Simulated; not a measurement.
A series of calculations on Si$_{2}$NH$_{9}$O

Part 1: Relaxation

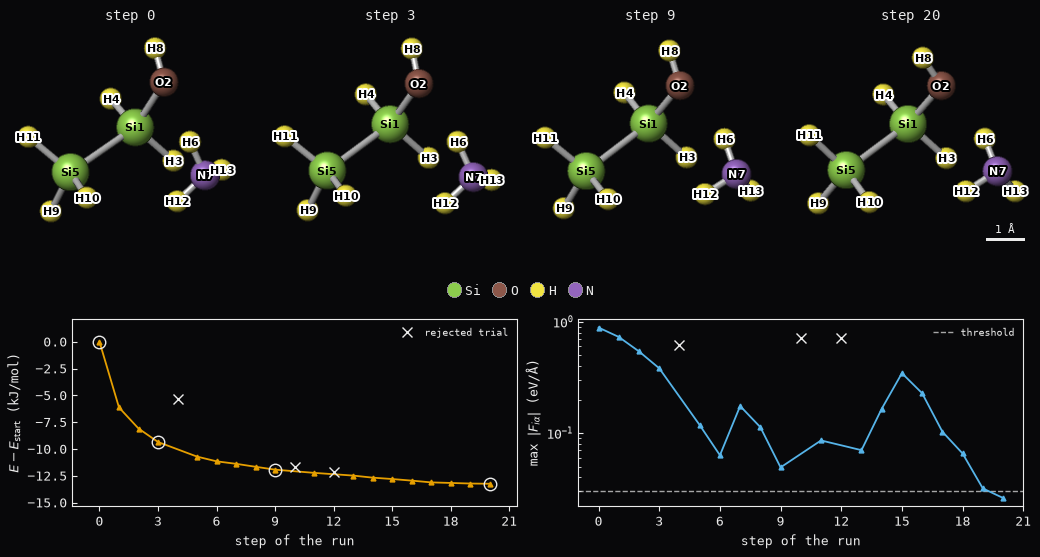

Frames of a relaxation of Si2NH9O, marked on the history of the run. Style: ball-and-stick. Shown at a tilt.

The run was meant to prepare an end point of a later path (reaction) calculation, from a guessed geometry; whether the relaxed structure still is that end point isn't judged here.

All numbers below come from RKS PBE-D4/def2-mTZVP.

Input
```yaml
crystal:
  periodic: [false, false, false]
  atoms:
    - { symbol: Si, position_ang: [-0.560395, 0.90543, 0.375589] }
    - { symbol: O, position_ang: [1.00419, 1.217031, 1.063837] }
    - { symbol: H, position_ang: [-0.679603, 1.531292, -0.979713] }
    - { symbol: H, position_ang: [-1.54529, 1.640258, 1.251567] }
    - { symbol: Si, position_ang: [-1.21048, -1.353135, 0.411528] }
    - { symbol: H, position_ang: [2.002993, -0.09802, -0.492066] }
    - { symbol: "N", position_ang: [1.762011, -0.073494, -1.482367] }
    - { symbol: H, position_ang: [0.933166, 1.675569, 1.921918] }
    - { symbol: H, position_ang: [-2.539123, -1.489017, -0.274664] }
    - { symbol: H, position_ang: [-0.237871, -2.27063, -0.265893] }
    - { symbol: H, position_ang: [-1.372968, -1.800293, 1.833551] }
    - { symbol: H, position_ang: [1.022841, -0.747889, -1.673092] }
    - { symbol: H, position_ang: [1.420629, 0.862997, -1.690195] }
basis:
  gaussian: { orbitals: def2-mTZVP }
hamiltonian:
  xc: pbe
  dispersion: d4
relax:
  f_tol: 0.03
  max_steps: 50
```

Command:
```bash
dft run input.yaml --threads 4 --pin off --max-ram 5120MiB --backend cpu --events-out ev --progress --plain --runs-dir out
```

Q: What happens along the run?

A: The energy falls by 13.2 kJ/mol in 17 accepted moves (20 points after the start). Largest force component: 0.89 eV/Å at the start, 0.026 eV/Å at the end. The line search rejected the trial steps at points 4, 10, 12 of the run, counted from 0. H13 moves most after the best rigid fit: 0.84 Å. Largest moves by element: H 0.84 Å, N 0.48 Å, Si 0.34 Å, O 0.27 Å. Among the contacts that change: Si1–O2 1.737 → 1.688 Å, H6–N7 1.019 → 1.026 Å, Si1–Si5 2.351 → 2.357 Å, N7–H12 1.019 → 1.024 Å. Among the angles between lasting bonds that change: O2–Si1–H3 110.8° → 104.5°, O2–Si1–H4 105.7° → 110.7°, Si1–O2–H8 111.5° → 115.8°. Among other motions, groups turn about Si1–O2 by about 45°. From step 0 to 3: H13 moves most (0.42 Å), energy −9.34 kJ/mol. From step 3 to 9: H12 moves most (0.40 Å), energy −2.58 kJ/mol. From step 9 to 20: H8 moves most (0.36 Å), energy −1.31 kJ/mol.

Limits of the set-up: the start holds two separate molecules, 2.3 Å apart at their closest, whose relative position is a soft coordinate.

Part 2: Relaxation

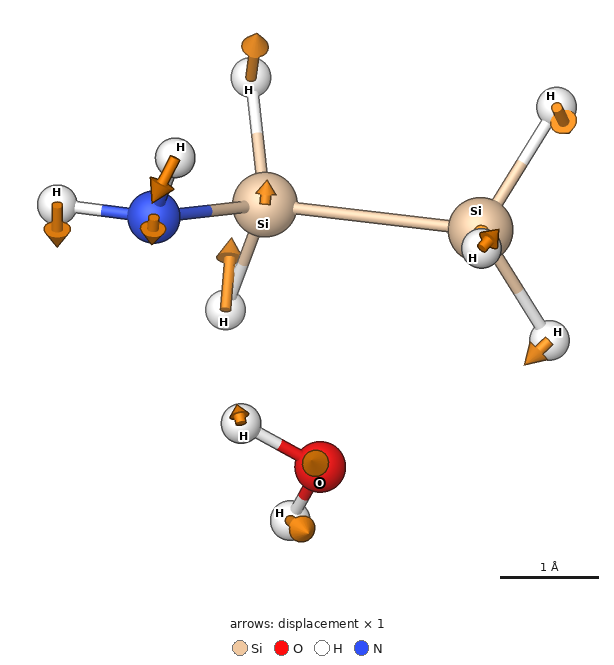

This is a relaxation of Si2NH9O. The starting structure is drawn; orange arrows show the displacements, at their true length. The two geometries are superimposed by the best rigid fit.

Style: ball-and-stick. Shown at a tilt.

The run was meant to prepare an end point of a later path (reaction) calculation, from a guessed geometry; whether the relaxed structure still is that end point isn't judged here.

Computed with an electronic-structure code, RKS PBE-D4/def2-mTZVP. Set-up: no spin polarisation; force threshold 0.03 eV/Å; at most 50 steps.

Question: Describe the change and its energy.

Answer: The atom that moves furthest after the best rigid fit is an H atom (0.83 Å). Largest moves by element: H 0.83 Å, O 0.52 Å, N 0.38 Å, Si 0.26 Å. Near-neighbour distances that change, for instance: N–Si 1.802 → 1.779 Å, H–O 0.976 → 0.995 Å, Si–Si 2.351 → 2.356 Å. Bond angles that change, for instance: Si–Si–H 109.1° → 105.9°. Among other motions, groups turn about Si–Si by about 35°. After 16 accepted moves (17 points after the start) the energy has fallen by 0.097 eV. The largest force component goes from 0.45 to 0.021 eV/Å. The line search rejected the trial step at point 2 of the run, counted from 0. Cost: 39 s on 4 threads of Arm Neoverse N1, on a shared host, peak memory 0.16 GiB.

Limits of the set-up: the start holds two separate molecules, 2.3 Å apart at their closest, whose relative position is a soft coordinate.

Part 3: Path

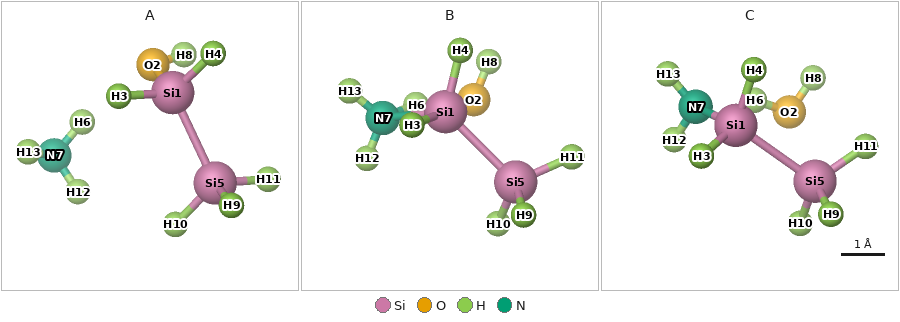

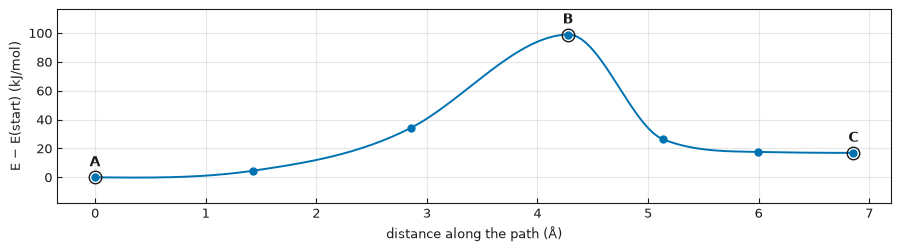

A nudged-elastic-band calculation for Si2NH9O, made up at the start of Si2H6O and NH₃. Images are numbered from 0 (start) to 6 (end). Frames A to C are images 0, 3, 6. Style: ball-and-stick. Shown at a tilt.

The calculation used RKS PBE-D4/def2-mTZVP. Run with 5 movable images; climbing image; force threshold 0.05 eV/Å; iteration limit 60; starting path through a guess of the saddle point.

What happens along the path, and what is the barrier?

Breaking: H6–N7 (1.03 → 1.18 at the top → 1.89 Å), Si1–O2 (1.69 → 2.17 at the top → 3.47 Å). Forming: O2–H6 (2.25 → 1.36 at the top → 0.99 Å), Si1–N7 (3.86 → 1.91 at the top → 1.78 Å). Forward barrier 99.0 kJ/mol, backward barrier 82.1 kJ/mol, with image 3 at the top; the reaction energy is +17.0 kJ/mol. The band is converged. At the top, the vibrational analysis gives one imaginary mode (782i cm⁻¹), as a transition state must have.

Limits of the set-up: the start holds two separate molecules, 2.3 Å apart at their closest, whose relative position is a soft coordinate.

The run took 2.9 min on 4 threads of Arm Neoverse N1 (shared host), peak memory 0.16 GiB.
